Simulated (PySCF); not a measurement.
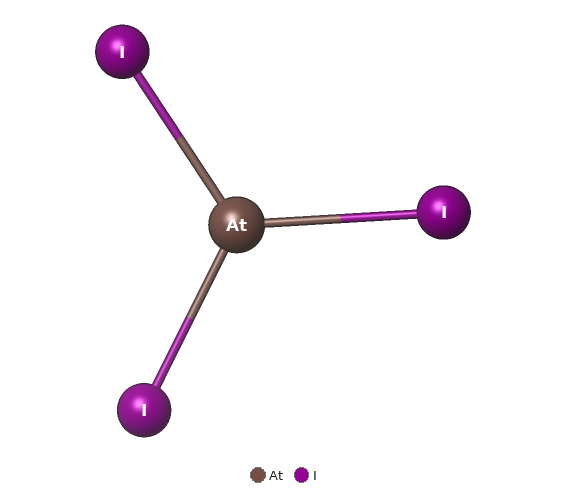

All atoms lie in one plane, which faces the viewer. The computed structure is the end point of a PBE0/def2-SVP with core potentials optimisation.

Question: Which symmetry elements does this geometry have?

Answer: It has 1 C3 axis, 3 C2 axes, 1 S3 axis and 4 mirror planes, so the point group is D3h. The group has 12 operations. The geometry is achiral, and symmetry forbids a dipole moment.

Its softest mode lies under 30 cm⁻¹, so another, bent or twisted shape can't be ruled out.

Time and hardware: the calculation behind this (4 atoms in its input) needed 26 s of wall time on 4 threads (processor not recorded).
